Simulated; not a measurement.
# Puckered GeSe 3 layers from above and from the side

Puckered GeSe 3 layers; a = 4.255 Å and b = 3.943 Å in the plane. The picture shows the structure after relaxing cell and atoms with PBE with D3(BJ) dispersion.

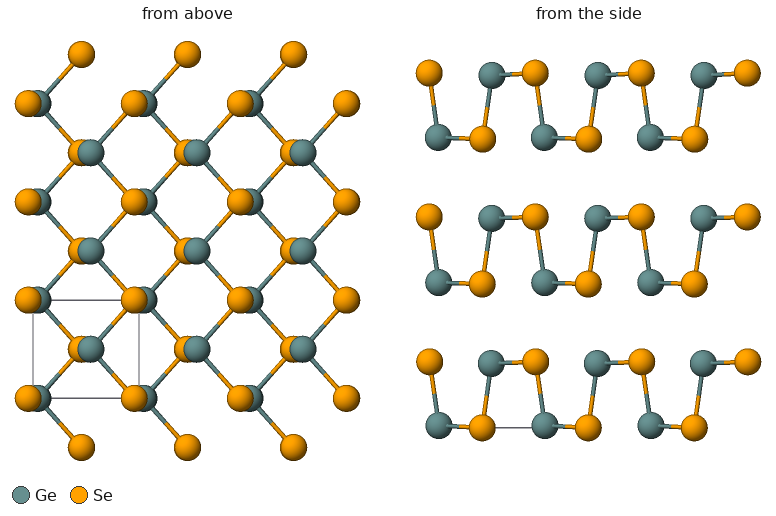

Three layers lie on one another. The gap between them, from the highest nuclei of one to the lowest of the next, measures 3.12 Å, and no bonds cross it. The closest atoms on its two sides are 3.20 Å apart. Around each Ge lie three Se, 2.58–2.66 Å away.

Run time: 15 min on 4 threads of Arm Neoverse V1, shared host (cell relaxation, PBE-D3(BJ), GeSe, 12 atoms, k-mesh 8×8×1, cutoff 420 eV).
